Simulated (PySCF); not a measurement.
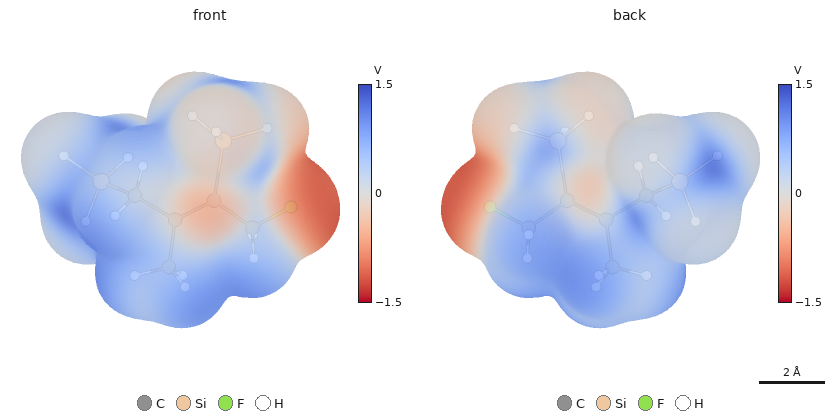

*C$_{5}$H$_{13}$FSi$_{2}$ (SMILES C/C(C[SiH3])=C(/[SiH3])CF). The molecular electrostatic potential painted on the density surface at 0.002 e/bohr³, seen from the front and from behind; the colour scale runs from red (negative) to blue (positive).*

Geometry: GFN2-xTB.

The calculation used PBE0/pcSseg-1, SCF density, gas phase, non-relativistic in PySCF.

| atom | x (Å) | y (Å) | z (Å) |
| --- | --- | --- | --- |
| C | -0.6468 | -1.8889 | 0.2451 |
| C | -0.1876 | -0.4654 | 0.4070 |
| C | -1.2313 | 0.4857 | 0.8816 |
| Si | -2.4037 | 1.0064 | -0.5352 |
| C | 1.0649 | -0.0880 | 0.1197 |
| Si | 1.6816 | 1.6936 | 0.2504 |
| C | 2.0380 | -1.1244 | -0.3659 |
| F | 3.3382 | -0.6793 | -0.3242 |
| H | -0.4220 | -2.2606 | -0.7542 |
| H | -0.1396 | -2.5383 | 0.9604 |
| H | -1.7173 | -1.9715 | 0.4116 |
| H | -1.8174 | 0.0124 | 1.6718 |
| H | -0.7701 | 1.3759 | 1.3062 |
| H | -1.6246 | 1.5539 | -1.6433 |
| H | -3.1574 | -0.1600 | -1.0063 |
| H | -3.3423 | 2.0003 | -0.0111 |
| H | 0.7488 | 2.5778 | -0.4633 |
| H | 3.0029 | 1.8360 | -0.3466 |
| H | 1.7208 | 2.0824 | 1.6662 |
| H | 2.0129 | -2.0313 | 0.2511 |
| H | 1.8432 | -1.3996 | -1.4120 |

Q: Where is the surface potential most negative and most positive?

A: The most negative region (about −1.1 V) lies over F8, the most positive (about +1.1 V) over Si4.

Q: How polar is the molecule by this calculation?

A: Its dipole moment is 2.54 D.

The PBE0/pcSseg-1 NMR shielding run behind this (21 atoms in its input) needed 96 s of wall time on one thread of Arm Neoverse N1, with a peak memory of 0.92 GiB. The host was shared with other jobs.
